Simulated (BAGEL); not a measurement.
**CH6AlFSi (SMILES C[SiH2][AlH][F]), step by step**

Wanted: a single-point energy (HF/def2-SVP), then the energy (NEVPT2(2,2)/def2-SVP), then a single-point energy (CASPT2(2,2)/def2-SVP) of CH6AlFSi. 

The results are computed with BAGEL 1.2.2.

1 further run of the same task is left out (set aside as unsound or not needed).

## (1) The system as given

The species is CH6AlFSi (10 atoms), meant as a singlet with charge 0. As SMILES, `C[SiH2][AlH][F]`. The C1–H7 distance was set to 2.075 Å, away from the relaxed value. At this shape a bond of the SMILES string is far longer than usual.

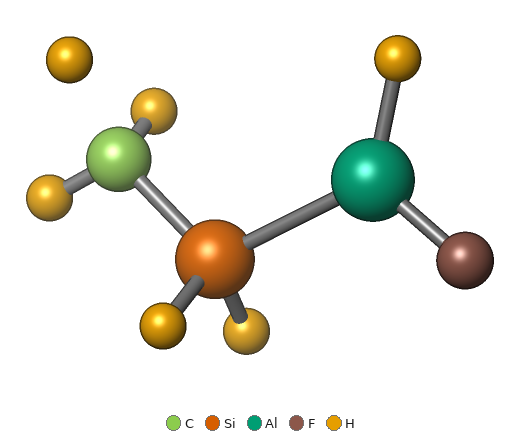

Viewed from a chosen angle; carbon green, silicon orange, aluminium teal, fluorine brown, hydrogen amber.

## (2) The energy at HF/def2-SVP (density fitting with svp-jkfit) (run 1)

Contents of hf.json:

```json
{ "bagel": [

{
  "title": "molecule",
  "basis": "svp",
  "df_basis": "svp-jkfit",
  "angstrom": "true",
  "geometry": [
    { "atom": "C", "xyz": [      -0.772192,       1.495999,      -0.598662 ] },
    { "atom": "Si", "xyz": [      -1.468792,       0.159599,       0.529138 ] },
    { "atom": "Al", "xyz": [      -0.660992,      -2.088001,      -0.030462 ] },
    { "atom": "F", "xyz": [      -1.252792,      -3.350501,       0.861138 ] },
    { "atom": "H", "xyz": [      -1.152492,       2.478799,      -0.311762 ] },
    { "atom": "H", "xyz": [      -1.051392,       1.314699,      -1.638862 ] },
    { "atom": "H", "xyz": [       1.299800,       1.551100,      -0.495300 ] },
    { "atom": "H", "xyz": [      -2.960192,       0.171899,       0.460638 ] },
    { "atom": "H", "xyz": [      -1.110692,       0.464299,       1.946538 ] },
    { "atom": "H", "xyz": [       0.379608,      -2.484001,      -1.159962 ] }
  ]
},

{ "title": "hf" },

{ "title": "print", "file": "orbitals.molden", "orbitals": "true" }

]}
```

On the command line:

```console
$ BAGEL_NUM_THREADS=1 BAGEL hf.json > hf.out
```

Log:

```text
* using 1 threads per process

  ===============================================================
  ===============================================================

  *** Geometry ***

  { "atom" : "C", "xyz" : [     -1.459231,      2.827028,     -1.131307 ] },
  { "atom" : "Si", "xyz" : [     -2.775615,      0.301598,      0.999926 ] },
  { "atom" : "Al", "xyz" : [     -1.249094,     -3.945750,     -0.057565 ] },
  { "atom" : "F", "xyz" : [     -2.367434,     -6.331529,      1.627315 ] },
  { "atom" : "H", "xyz" : [     -2.177894,      4.684251,     -0.589145 ] },
  { "atom" : "H", "xyz" : [     -1.986843,      2.484421,     -3.097000 ] },
  { "atom" : "H", "xyz" : [      2.456266,      2.931154,     -0.935981 ] },
  { "atom" : "H", "xyz" : [     -5.593952,      0.324842,      0.870480 ] },
  { "atom" : "H", "xyz" : [     -2.098904,      0.877398,      3.678424 ] },
  { "atom" : "H", "xyz" : [      0.717355,     -4.694082,     -2.192010 ] },

  Number of auxiliary basis functions:      516

  Since a DF basis is specified, we compute 2- and 3-index integrals:
    o Being stored without compression. Storage requirement is 0.036 GB

  Number of basis functions:       94
  Number of electrons      :       48

    * METHOD: MOLECULE                             0.20

  *** RHF ***

  === Nuclear Repulsion ===
   189.3808427939

      * DIIS with orbital gradients will be used.

  === RHF iteration (svp) ===
      0       -671.04862623          0.01687197           0.07
      1       -671.19956797          0.01141704           0.07
      2       -671.28238925          0.00145717           0.07
      3       -671.28541094          0.00027387           0.07
      4       -671.28552956          0.00013425           0.07
      5       -671.28555439          0.00003970           0.07
      6       -671.28555729          0.00001198           0.07
      7       -671.28555757          0.00000269           0.07
      8       -671.28555758          0.00000104           0.07
      9       -671.28555758          0.00000049           0.07
     10       -671.28555758          0.00000016           0.07
     11       -671.28555758          0.00000007           0.07
     12       -671.28555758          0.00000003           0.07
     13       -671.28555758          0.00000001           0.07
    * SCF iteration converged.

    * Permanent dipole moment:
           (    0.321379,    -0.580080,     0.414992) a.u.

    * METHOD: HF                                   1.12

    * METHOD: PRINT                                0.01

  ===============================================================
```

Wall time 1.6 s (1 thread of Intel Xeon 6975P-C (Granite Rapids), shared host); peak memory 0.14 GiB.

## (3) A single-point energy at NEVPT2(2,2)/def2-SVP (density fitting with svp-jkfit) (run 2)

Contents of nevpt2.json:

```json
{ "bagel" : [

{
  "title" : "molecule",
  "basis" : "svp",
  "df_basis" : "svp-jkfit",
  "angstrom" : true,
  "geometry" : [
    { "atom" : "C", "xyz" : [      -0.772192,       1.495999,      -0.598662 ] },
    { "atom" : "Si", "xyz" : [      -1.468792,       0.159599,       0.529138 ] },
    { "atom" : "Al", "xyz" : [      -0.660992,      -2.088001,      -0.030462 ] },
    { "atom" : "F", "xyz" : [      -1.252792,      -3.350501,       0.861138 ] },
    { "atom" : "H", "xyz" : [      -1.152492,       2.478799,      -0.311762 ] },
    { "atom" : "H", "xyz" : [      -1.051392,       1.314699,      -1.638862 ] },
    { "atom" : "H", "xyz" : [       1.299800,       1.551100,      -0.495300 ] },
    { "atom" : "H", "xyz" : [      -2.960192,       0.171899,       0.460638 ] },
    { "atom" : "H", "xyz" : [      -1.110692,       0.464299,       1.946538 ] },
    { "atom" : "H", "xyz" : [       0.379608,      -2.484001,      -1.159962 ] }
  ]
},

{
  "title" : "hf"
},

{
  "title" : "nevpt2",
  "nstate" : 1,
  "nact" : 2,
  "nclosed" : 23,
  "active" : [24, 25],
  "maxiter" : 200,
  "natocc" : true,
  "ncore" : 12
},

{
  "title" : "print",
  "file" : "orbitals.molden",
  "orbitals" : true
}

]}
```

On the command line:

```console
$ BAGEL_NUM_THREADS=1 BAGEL nevpt2.json > nevpt2.out
```

Log:

```text
* using 1 threads per process

  ===============================================================
  ===============================================================

  *** Geometry ***

  { "atom" : "C", "xyz" : [     -1.459231,      2.827028,     -1.131307 ] },
  { "atom" : "Si", "xyz" : [     -2.775615,      0.301598,      0.999926 ] },
  { "atom" : "Al", "xyz" : [     -1.249094,     -3.945750,     -0.057565 ] },
  { "atom" : "F", "xyz" : [     -2.367434,     -6.331529,      1.627315 ] },
  { "atom" : "H", "xyz" : [     -2.177894,      4.684251,     -0.589145 ] },
  { "atom" : "H", "xyz" : [     -1.986843,      2.484421,     -3.097000 ] },
  { "atom" : "H", "xyz" : [      2.456266,      2.931154,     -0.935981 ] },
  { "atom" : "H", "xyz" : [     -5.593952,      0.324842,      0.870480 ] },
  { "atom" : "H", "xyz" : [     -2.098904,      0.877398,      3.678424 ] },
  { "atom" : "H", "xyz" : [      0.717355,     -4.694082,     -2.192010 ] },

  Number of auxiliary basis functions:      516

  Since a DF basis is specified, we compute 2- and 3-index integrals:
    o Being stored without compression. Storage requirement is 0.036 GB

  Number of basis functions:       94
  Number of electrons      :       48

    * METHOD: MOLECULE                             0.20

  *** RHF ***

  === Nuclear Repulsion ===
   189.3808427939

      * DIIS with orbital gradients will be used.

  === RHF iteration (svp) ===
      0       -671.04862623          0.01687197           0.07
      1       -671.19956797          0.01141704           0.07
      2       -671.28238925          0.00145717           0.07
      3       -671.28541094          0.00027387           0.07
      4       -671.28552956          0.00013425           0.07
      5       -671.28555439          0.00003970           0.07
      6       -671.28555729          0.00001198           0.07
      7       -671.28555757          0.00000269           0.07
      8       -671.28555758          0.00000104           0.07
      9       -671.28555758          0.00000049           0.07
     10       -671.28555758          0.00000016           0.07
     11       -671.28555758          0.00000007           0.07
     12       -671.28555758          0.00000003           0.07
     13       -671.28555758          0.00000001           0.07
    * SCF iteration converged.

    * Permanent dipole moment:
           (    0.321379,    -0.580080,     0.414992) a.u.

    * METHOD: HF                                   1.10

    * freezing 12 orbitals
  ---------------------------
      CASSCF calculation
  ---------------------------

    ==== Active orbitals : =====
         Orbital 24
         Orbital 25
    ============================

    * nstate   :      1
    * nclosed  :     23
    * nact     :      2
    * nvirt    :     69
  === CASSCF iteration (svp) ===

    * Using the second-order algorithm

      0  0      -671.29860744     1.65e-03      0.02

      1  0      -671.33195621     2.21e-03      0.36

      2  0      -671.34164165     7.55e-04      0.47

      3  0      -671.34204052     2.02e-04      0.43

      4  0      -671.34205833     5.16e-05      0.39

      5  0      -671.34205937     1.33e-05      0.44

      6  0      -671.34205944     3.44e-06      0.44

      7  0      -671.34205944     8.87e-07      0.43

      8  0      -671.34205944     2.29e-07      0.44

      9  0      -671.34205944     5.89e-08      0.37

     10  0      -671.34205944     1.52e-08      0.35

     11  0      -671.34205944     3.90e-09      0.33

    * Second-order optimization converged. *

     guess   0:   closed 1.                   open ..

  === FCI iteration ===

      0  0      -671.28064526     8.42e-02      0.00
      1  0      -671.34169719     6.14e-03      0.00
      2  0 *    -671.34205944     6.94e-16      0.00

     * ci vector, state   0, <S^2> = 0.0000
       2.     0.9394209075
       .2    -0.3427657489

  === DF-NEVPT2 calculation ===

    * 3-index integral transformation done
    * assembly done

      NEVPT2 correlation energy:   -0.4673136089      0.16

          (+0)     -0.4208069124
          (+0)'    -0.0118291913
          (+1)     -0.0066400137
          (+1)'    -0.0000000000
          (+2)     -0.0003237220
          (-1)     -0.0253532401
          (-1)'     0.0000000000
          (-2)     -0.0023605293

      NEVPT2 total energy:       -671.8093730539

    * METHOD: NEVPT2                               4.94

    * METHOD: PRINT                                0.01

  ===============================================================
```

Wall time 6.6 s (1 thread of Intel Xeon 6975P-C (Granite Rapids), shared host); peak memory 0.14 GiB.

## (4) A single-point energy at CASPT2(2,2)/def2-SVP (density fitting with svp-jkfit) (run 3)

Contents of job.json:

```json
{ "bagel": [

{
  "title": "molecule",
  "basis": "svp",
  "df_basis": "svp-jkfit",
  "angstrom": true,
  "geometry": [
    { "atom": "C", "xyz": [      -0.772192,       1.495999,      -0.598662 ] },
    { "atom": "Si", "xyz": [      -1.468792,       0.159599,       0.529138 ] },
    { "atom": "Al", "xyz": [      -0.660992,      -2.088001,      -0.030462 ] },
    { "atom": "F", "xyz": [      -1.252792,      -3.350501,       0.861138 ] },
    { "atom": "H", "xyz": [      -1.152492,       2.478799,      -0.311762 ] },
    { "atom": "H", "xyz": [      -1.051392,       1.314699,      -1.638862 ] },
    { "atom": "H", "xyz": [       1.299800,       1.551100,      -0.495300 ] },
    { "atom": "H", "xyz": [      -2.960192,       0.171899,       0.460638 ] },
    { "atom": "H", "xyz": [      -1.110692,       0.464299,       1.946538 ] },
    { "atom": "H", "xyz": [       0.379608,      -2.484001,      -1.159962 ] }
  ]
},

{
  "title": "hf",
  "charge": 0
},

{
  "title": "casscf",
  "nstate": 1,
  "nact": 2,
  "nclosed": 23,
  "charge": 0,
  "active": [24, 25],
  "maxiter": 200,
  "natocc": true
},

{
  "title": "print",
  "file": "orbitals.molden",
  "orbitals": true
},

{
  "title": "smith",
  "method": "caspt2",
  "ms": true,
  "xms": true,
  "sssr": true,
  "shift": 0.2,
  "shift_imag": true,
  "ncore": 12
}

]}
```

On the command line:

```console
$ BAGEL_NUM_THREADS=1 BAGEL job.json > job.out
```

Log:

```text
* using 1 threads per process

  ===============================================================
  ===============================================================

  *** Geometry ***

  { "atom" : "C", "xyz" : [     -1.459231,      2.827028,     -1.131307 ] },
  { "atom" : "Si", "xyz" : [     -2.775615,      0.301598,      0.999926 ] },
  { "atom" : "Al", "xyz" : [     -1.249094,     -3.945750,     -0.057565 ] },
  { "atom" : "F", "xyz" : [     -2.367434,     -6.331529,      1.627315 ] },
  { "atom" : "H", "xyz" : [     -2.177894,      4.684251,     -0.589145 ] },
  { "atom" : "H", "xyz" : [     -1.986843,      2.484421,     -3.097000 ] },
  { "atom" : "H", "xyz" : [      2.456266,      2.931154,     -0.935981 ] },
  { "atom" : "H", "xyz" : [     -5.593952,      0.324842,      0.870480 ] },
  { "atom" : "H", "xyz" : [     -2.098904,      0.877398,      3.678424 ] },
  { "atom" : "H", "xyz" : [      0.717355,     -4.694082,     -2.192010 ] },

  Number of auxiliary basis functions:      516

  Since a DF basis is specified, we compute 2- and 3-index integrals:
    o Being stored without compression. Storage requirement is 0.036 GB

  Number of basis functions:       94
  Number of electrons      :       48

    * METHOD: MOLECULE                             0.20

  *** RHF ***

  === Nuclear Repulsion ===
   189.3808427939

      * DIIS with orbital gradients will be used.

  === RHF iteration (svp) ===
      0       -671.04862623          0.01687197           0.07
      1       -671.19956797          0.01141704           0.07
      2       -671.28238925          0.00145717           0.07
      3       -671.28541094          0.00027387           0.07
      4       -671.28552956          0.00013425           0.07
      5       -671.28555439          0.00003970           0.07
      6       -671.28555729          0.00001198           0.07
      7       -671.28555757          0.00000269           0.07
      8       -671.28555758          0.00000104           0.08
      9       -671.28555758          0.00000049           0.07
     10       -671.28555758          0.00000016           0.07
     11       -671.28555758          0.00000007           0.07
     12       -671.28555758          0.00000003           0.07
     13       -671.28555758          0.00000001           0.07
    * SCF iteration converged.

    * Permanent dipole moment:
           (    0.321379,    -0.580080,     0.414992) a.u.

    * METHOD: HF                                   1.14

  ---------------------------
      CASSCF calculation
  ---------------------------

    ==== Active orbitals : =====
         Orbital 24
         Orbital 25
    ============================

    * nstate   :      1
    * nclosed  :     23
    * nact     :      2
    * nvirt    :     69
  === CASSCF iteration (svp) ===

    * Using the second-order algorithm

      0  0      -671.29860744     1.65e-03      0.02

      1  0      -671.33195621     2.21e-03      0.38

      2  0      -671.34164165     7.55e-04      0.41

      3  0      -671.34204052     2.02e-04      0.43

      4  0      -671.34205833     5.16e-05      0.39

      5  0      -671.34205937     1.33e-05      0.42

      6  0      -671.34205944     3.44e-06      0.40

      7  0      -671.34205944     8.87e-07      0.42

      8  0      -671.34205944     2.29e-07      0.41

      9  0      -671.34205944     5.89e-08      0.36

     10  0      -671.34205944     1.52e-08      0.35

     11  0      -671.34205944     3.90e-09      0.32

    * Second-order optimization converged. *

     guess   0:   closed 1.                   open ..

  === FCI iteration ===

      0  0      -671.28064526     8.42e-02      0.00
      1  0      -671.34169719     6.14e-03      0.00
      2  0 *    -671.34205944     6.94e-16      0.00

     * ci vector, state   0, <S^2> = 0.0000
       2.     0.9394209075
       .2    -0.3427657489

    * METHOD: CASSCF                               4.48

    * METHOD: PRINT                                0.01

  === SMITH program ===

    * freezing 12 orbitals

    * Approximate memory requirement for SMITH calulation per MPI process:
      o Storage requirement for T-amplitude, lambda, and residual is 0.02 GB
      o Storage requirement for MO integrals is 0.01 GB
    * Calculating and saving rdm4f

    * Zeroth order energy : state  0       -0.6051361699

    * CASPT2 iteration is performed using orthogonal basis

      -------------------------------------------  CASPT2 iteration  ---------------------------------------------------
       #      aibj      arbs      arbi      airj      risj      airs      arst      rist         Etot      error   time
      ------------------------------------------------------------------------------------------------------------------

       0  -0.41890  -0.00292  -0.02662  -0.00720  -0.00048  -0.01153  -0.00000  -0.00000   -0.4676519  0.0006536   0.10
       1  -0.41894  -0.00293  -0.02665  -0.00723  -0.00050  -0.01166  -0.00000  -0.00000   -0.4679124  0.0000837   0.08
       2  -0.41894  -0.00293  -0.02665  -0.00723  -0.00050  -0.01166  -0.00000  -0.00000   -0.4679171  0.0000114   0.08
       3  -0.41894  -0.00293  -0.02665  -0.00723  -0.00050  -0.01166   0.00000  -0.00000   -0.4679172  0.0000017   0.09
       4  -0.41894  -0.00293  -0.02665  -0.00723  -0.00050  -0.01166   0.00000  -0.00000   -0.4679172  0.0000002   0.09

      ------------------------------------------------------------------------------------------------------------------

    * CASPT2 energy : state  0     -671.8126812879
        w/o shift correction       -671.8099766141
        reference weight              0.8651345437

    * METHOD: SMITH                                0.67

  ===============================================================
```

Wall time 6.9 s (1 thread of Intel Xeon 6975P-C (Granite Rapids), shared host); peak memory 0.21 GiB.

## (5) What came out

| quantity | value |
| --- | --- |
| run 1, HF/def2-SVP: total energy | -671.28556 Eh |
| run 1, HF/def2-SVP: dipole moment | 1.99 D |
| run 1, HF/def2-SVP: HOMO energy | -10.07 eV |
| run 1, HF/def2-SVP: LUMO energy | 1.05 eV |
| run 1, HF/def2-SVP: HOMO–LUMO gap | 11.12 eV |
| run 2, NEVPT2(2,2)/def2-SVP: total energy | -671.80937 Eh |
| run 3, CASPT2(2,2)/def2-SVP: total energy | -671.81268 Eh |
